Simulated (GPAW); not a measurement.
# Deformation density of PbO₂

PbO₂ (space group P4₂/mnm, No. 136), a = 5.054 Å and c = 3.441 Å. Plotted is the PBE density from GPAW (a 550 eV cutoff and 4 × 4 × 6 k-points) minus the superposed densities of free spherical atoms, in a plane that holds the shortest Pb–O distance. The cell and the atoms were relaxed with PBE first. Green marks more electrons than in the free atoms, pink fewer; grey discs hide the 0.65 Å about each nucleus in or near the plane.

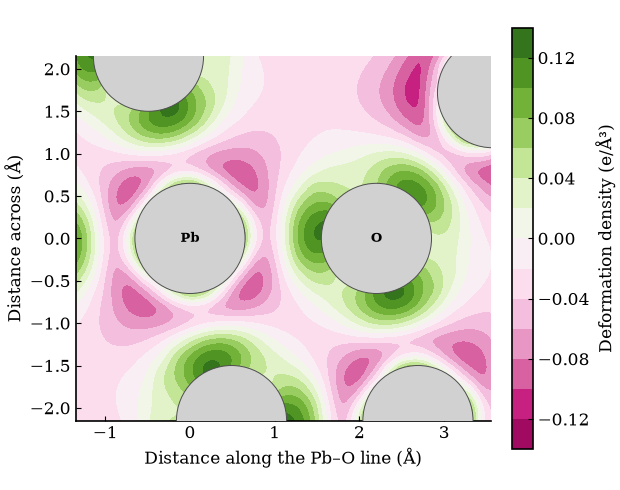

Pb and O are 2.20 Å apart. Halfway between them the deformation density is 0.010 e/Å³. A shell of extra density surrounds O, while Pb is ringed by a deficit. Summed over the region nearest to each atom, the charges are O −0.27 e and Pb +0.54 e (positive: electrons lost). Charges counted in this way are much smaller than oxidation numbers.

Unless a measurement is named, the values are calculated.

Cost of the run (GPAW, SCF and density, PBE, PbO2, 6 atoms, k-mesh 6×4×4, cutoff 550 eV): 13 s of wall time on 4 MPI ranks of Arm Neoverse V2, shared host.
